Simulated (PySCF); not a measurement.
## Run report: C12H14Si, excited-state calculation

The run: excited-state calculation of C12H14Si. Method and program: TDDFT B3LYP/def2-SVPD, vertical, IEF-PCM n-hexane (non-equilibrium linear response), core orbitals frozen in the response (PySCF 2.14.0).

The geometry comes from this level: PBE0-D3(BJ)/def2-SVP.

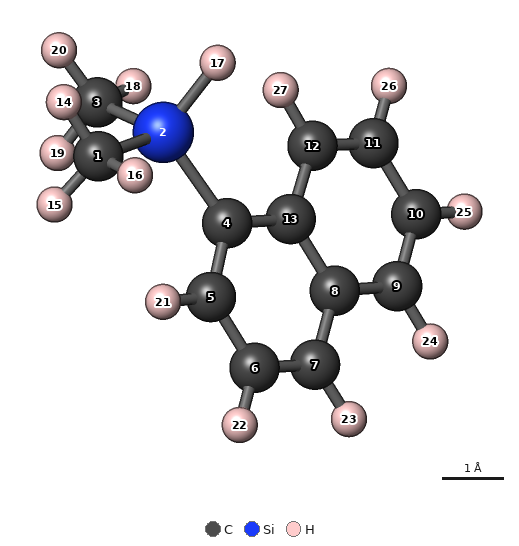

Figure 1. The input geometry (ball-and-stick view, seen at a tilt; atoms are numbered from 1 in the order of the input). Bond lengths as drawn: C–C 1.37 to 1.43 Å, C–H 1.09 to 1.10 Å, C–Si 1.88 to 1.89 Å and H–Si 1.50 Å.

**Input**
```
{"job": {"kind": "uv", "xc": "B3LYP", "basis": "def2-SVPD", "nstates": 12, "ntriplets": 4, "solvent": "n-hexane"}, "charge": 0, "multiplicity": 1}
C      3.635777     0.568406     0.957314
Si     2.212982    -0.565539     0.484885
C      2.653443    -1.519797    -1.077033
C      0.640468     0.447475     0.213838
C      0.726335     1.827590     0.148672
C     -0.404795     2.637800    -0.101208
C     -1.636423     2.061364    -0.289036
C     -1.790000     0.652446    -0.227591
C     -3.055115     0.038593    -0.415118
C     -3.197629    -1.327174    -0.348815
C     -2.072358    -2.138766    -0.084657
C     -0.832958    -1.570553     0.100345
C     -0.643327    -0.164433     0.030958
H      4.534551    -0.031388     1.169768
H      3.885246     1.264701     0.141180
H      3.403858     1.158274     1.857276
H      1.987723    -1.540414     1.602505
H      1.856059    -2.218668    -1.370752
H      2.809159    -0.820269    -1.913556
H      3.580803    -2.096978    -0.935274
H      1.692005     2.320515     0.289963
H     -0.292160     3.723748    -0.145693
H     -2.517030     2.678513    -0.486669
H     -3.920678     0.676442    -0.613398
H     -4.177989    -1.786572    -0.495295
H     -2.188553    -3.223404    -0.023143
H      0.022697    -2.213793     0.317726
```

The first line tells a small driver script what to run in PySCF; the rest is the geometry in Å.

**Log**
```
coarse grid: 23336 points
cycle   1  E = -754.6283826118  dE =  1.685e+00  |g| = 5.931e-01  |ddm| = 3.241e+01
cycle   2  E = -754.6059706092  dE =  2.241e-02  |g| = 6.581e-01  |ddm| = 7.886e+00
cycle   3  E = -754.7266480722  dE = -1.207e-01  |g| = 5.311e-02  |ddm| = 2.852e+00
cycle   4  E = -754.7268778914  dE = -2.298e-04  |g| = 4.550e-02  |ddm| = 5.285e-01
cycle   5  E = -754.7274317567  dE = -5.539e-04  |g| = 1.284e-02  |ddm| = 2.243e-01
cycle   6  E = -754.7274769775  dE = -4.522e-05  |g| = 3.683e-03  |ddm| = 6.583e-02
cycle   7  E = -754.7274804785  dE = -3.501e-06  |g| = 6.943e-04  |ddm| = 1.705e-02
final grid: 221632 points
cycle   8  E = -754.8589800718  dE = -8.860e-05  |g| = 6.370e-03  |ddm| = 8.788e-01
cycle   9  E = -754.8589767057  dE =  3.366e-06  |g| = 7.342e-03  |ddm| = 7.951e-02
cycle  10  E = -754.8589914883  dE = -1.478e-05  |g| = 7.566e-04  |ddm| = 3.738e-02
cycle  11  E = -754.8589916141  dE = -1.258e-07  |g| = 3.442e-04  |ddm| = 4.213e-03
cycle  12  E = -754.8589916437  dE = -2.960e-08  |g| = 1.150e-04  |ddm| = 2.033e-03
cycle  13  E = -754.8589916472  dE = -3.497e-09  |g| = 3.778e-05  |ddm| = 6.328e-04
cycle  14  E = -754.8589916476  dE = -3.513e-10  |g| = 1.180e-05  |ddm| = 2.054e-04
```

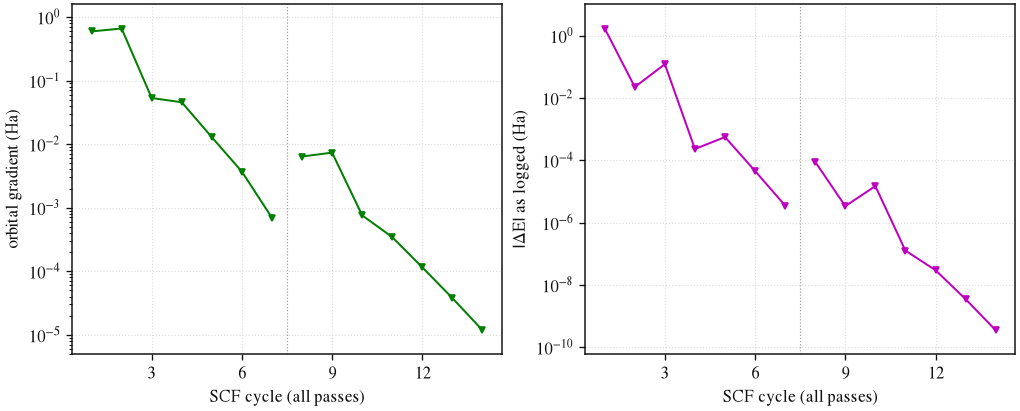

Figure 2. Convergence of the self-consistent field: orbital gradient and size of the energy change against the SCF cycle. The dotted line marks the change from a coarse to the final integration grid. The first 7 cycles use a coarse grid, the final grid takes over at cycle 8, and the field converges after 14 cycles in all.

```
converged SCF energy = -754.8589916476

Static polarisability (au): isotropic 194.551, principal 118.694 214.533 250.426

Singlet excitations
state   eV       nm        f      main configurations
  1   4.2226    293.6   0.13718   H->L 0.95
  2   4.4075    281.3   0.00085   H-1->L 0.52, H->L+1 0.47
  3   5.4009    229.6   0.01022   H->L+2 0.70, H-2->L 0.28
  4   5.5361    224.0   1.11255   H->L+1 0.46, H-1->L 0.42
  5   5.6510    219.4   0.00823   H-3->L 0.98
  6   5.8622    211.5   0.14527   H->L+3 0.35, H-2->L 0.32, H->L+2 0.18
  7   5.9402    208.7   0.08852   H->L+3 0.50, H-2->L 0.22, H-1->L+1 0.09
  8   6.0069    206.4   0.19748   H-1->L+1 0.68, H-2->L 0.09
  9   6.0413    205.2   0.05590   H-1->L+2 0.52, H-2->L+1 0.30, H-1->L+1 0.12
 10   6.2104    199.6   0.00070   H->L+4 0.91
 11   6.2820    197.4   0.00431   H-4->L 0.93
 12   6.3104    196.5   0.00129   H->L+5 0.91

Triplet excitations (Tamm-Dancoff, eV): 2.9759 3.9678 4.2269 4.3003
```

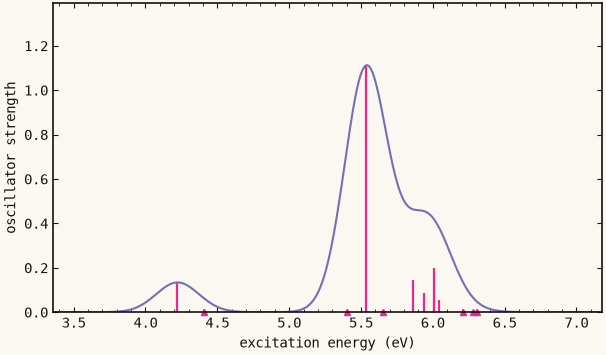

Figure 3. Computed excitations as sticks (degenerate states added up, dark ones marked on the axis), with a Gaussian envelope of 0.35 eV full width at half maximum, scaled to the tallest. Of the 12 states the lowest lies at 4.22 eV (f = 0.137); the strongest line is at 5.54 eV, or 224 nm (f = 1.113).

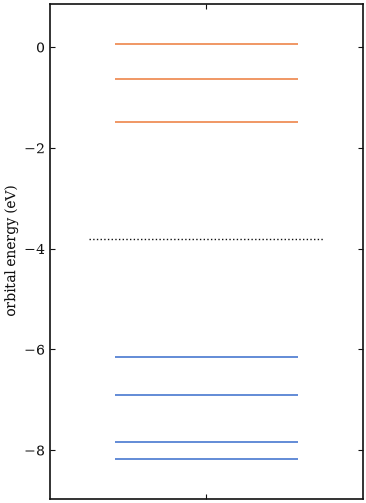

Figure 4. Orbital energies near the frontier; the dotted line parts filled from empty levels, and levels within 0.02 eV of each other stand side by side. Highest filled −6.14 eV, lowest empty −1.48 eV, 4.66 eV apart.

**Results in brief**

- outcome: converged
- total energy: −754.858992 hartree
- HOMO: −6.14 eV
- LUMO: −1.48 eV
- dipole moment: 0.61 D
- mean polarisability: 194.55 a.u.
- lowest singlet excitation: 4.22 eV
- hardware: 8 threads of Intel Xeon (Sapphire Rapids), 32 GiB of memory available, shared host
- wall time: 3.1 min (CPU time 5.1 min)
- peak memory: 3.3 GiB
